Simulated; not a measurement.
# NH3: a changed input and its effect

System: NH3.
Method of the first run: RHF-CCSD(T), frozen core/def2-TZVPPD.

The geometry comes from this level: PBE0-D4/def2-TZVP. Text and figures count atoms from 1; the logs count them from 0 in places.

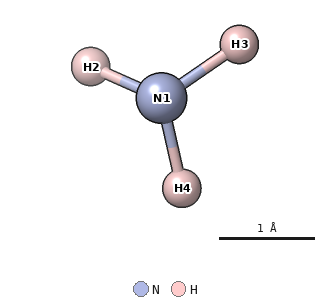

Fig. 1: The structure (ball-and-stick view, seen at a tilt; atoms are numbered from 1 in the order of the input). Bond lengths as drawn: H–N 1.01 Å.

## Input, the first run
```yaml
crystal:
  periodic: [false, false, false]
  atoms:
    - {symbol: N, position_ang: [-0.157195, -0.080169, -1.182715]}
    - {symbol: H, position_ang: [0.263167, 0.740585, -1.600938]}
    - {symbol: H, position_ang: [0.388136, -0.883802, -1.469146]}
    - {symbol: H, position_ang: [-1.083012, -0.184046, -1.579591]}
basis:
  gaussian: {orbitals: "def2-TZVPPD.json"}
correlation: {method: ccsd_t}
```

Hardware: 2 CPU threads, shared host.

## Output (the first run)
```
Functional definition: HF
  exchange = exact_x
  correlation = 0
497 factors; integrals over basis functions are off by at most 7.7e-4 eV
mean field evaluation 1: about -1528.1030 eV, gradient 3.0e1 eV
mean field evaluation 2: about -1528.1028 eV, gradient 3.0e1 eV
mean field evaluation 4: about -1529.8658 eV, gradient 1.6e0 eV
mean field evaluation 8: about -1529.8772 eV, gradient 6.7e-4 eV
mean field evaluation 16: about -1529.8768 eV, gradient 2.7e-1 eV
mean field -1529.87723772 eV, -56.2219514980 hartree, gradient 4.8e-7 eV, S^2 0.000000; 0 other end points of the search recorded, 0 dependent functions left out
1 core orbitals not correlated: weight in the atoms' cores, before any rotation towards them, 1.000 or more for the frozen orbitals, at most 0.000 for the correlated occupied ones
reference -1529.87723772 eV, -56.2219514980 hartree; 4, 4 occupied and 83, 83 virtual orbitals, 497 factors
second order -6.43419802 eV of doubles, -0.00000000 eV of singles
cycle   1  -6.61023723 eV  change   -1.8e-1 eV  update   4.2e-2
cycle   2  -6.74402118 eV  change   -1.3e-1 eV  update   1.2e-2
cycle   3  -6.76744028 eV  change   -2.3e-2 eV  update   4.8e-3
cycle   4  -6.76627955 eV  change    1.2e-3 eV  update   1.1e-3
cycle   5  -6.76640497 eV  change   -1.3e-4 eV  update   4.3e-4
cycle   6  -6.76640027 eV  change    4.7e-6 eV  update   1.2e-4
cycle   7  -6.76636435 eV  change    3.6e-5 eV  update   4.5e-5
cycle   8  -6.76636620 eV  change   -1.8e-6 eV  update   1.9e-5
cycle   9  -6.76636322 eV  change    3.0e-6 eV  update   5.7e-6
perturbative correction -0.21592430 eV, -0.0079350716 hartree
Total energy: -1536.85952524 eV, -56.4785458316 hartree
```

The input of the second run differs as follows (lines with − go, lines with + come):
```diff
-    - {symbol: N, position_ang: [-0.157195, -0.080169, -1.182715]}
-    - {symbol: H, position_ang: [0.263167, 0.740585, -1.600938]}
-    - {symbol: H, position_ang: [0.388136, -0.883802, -1.469146]}
-    - {symbol: H, position_ang: [-1.083012, -0.184046, -1.579591]}
+    - {symbol: N, position_ang: [-0.157810, -0.079881, -1.177332]}
+    - {symbol: H, position_ang: [0.262323, 0.737394, -1.602609]}
+    - {symbol: H, position_ang: [0.387089, -0.881139, -1.471236]}
+    - {symbol: H, position_ang: [-1.080505, -0.183806, -1.581213]}
```

Predict how the results change.

With the same method and basis, the second run lies 0.03 kcal/mol lower.

## Output (the second run)
```
Functional definition: HF
  exchange = exact_x
  correlation = 0
500 factors; integrals over basis functions are off by at most 7.2e-4 eV
mean field evaluation 1: about -1528.1042 eV, gradient 3.0e1 eV
mean field evaluation 2: about -1528.1040 eV, gradient 3.0e1 eV
mean field evaluation 4: about -1529.8657 eV, gradient 1.6e0 eV
mean field evaluation 8: about -1529.8771 eV, gradient 6.9e-4 eV
mean field evaluation 16: about -1529.8766 eV, gradient 2.7e-1 eV
mean field -1529.87708631 eV, -56.2219459340 hartree, gradient 5.0e-7 eV, S^2 0.000000; 0 other end points of the search recorded, 0 dependent functions left out
1 core orbitals not correlated: weight in the atoms' cores, before any rotation towards them, 1.000 or more for the frozen orbitals, at most 0.000 for the correlated occupied ones
reference -1529.87708631 eV, -56.2219459340 hartree; 4, 4 occupied and 83, 83 virtual orbitals, 500 factors
second order -6.43526485 eV of doubles, -0.00000000 eV of singles
cycle   1  -6.61128107 eV  change   -1.8e-1 eV  update   4.2e-2
cycle   2  -6.74520413 eV  change   -1.3e-1 eV  update   1.2e-2
cycle   3  -6.76865367 eV  change   -2.3e-2 eV  update   4.8e-3
cycle   4  -6.76749141 eV  change    1.2e-3 eV  update   1.1e-3
cycle   5  -6.76761572 eV  change   -1.2e-4 eV  update   4.3e-4
cycle   6  -6.76761132 eV  change    4.4e-6 eV  update   1.2e-4
cycle   7  -6.76757507 eV  change    3.6e-5 eV  update   4.5e-5
cycle   8  -6.76757706 eV  change   -2.0e-6 eV  update   1.9e-5
cycle   9  -6.76757407 eV  change    3.0e-6 eV  update   5.7e-6
perturbative correction -0.21609115 eV, -0.0079412031 hartree
Total energy: -1536.86075153 eV, -56.4785908969 hartree
```

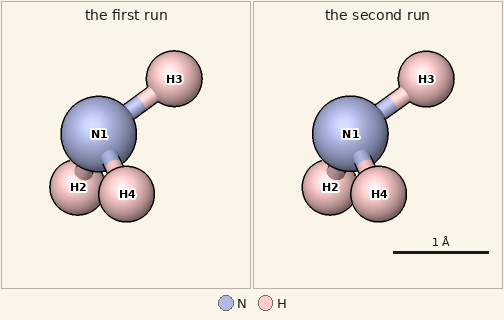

Fig. 2: The two input geometries at one scale (ball-and-stick view, seen at a tilt). N1 moves most after the best rigid fit: 0.005 Å. By element the largest moves are N 0.005 Å, H 0.004 Å.

## The two runs side by side

| quantity | the first run | the second run |
| --- | --- | --- |
| outcome | converged | converged |
| total energy (hartree) | −56.478546 | −56.478591 |
| basis functions | 88 | 88 |
| wall time (shared host) | 0.7 s | 0.7 s |
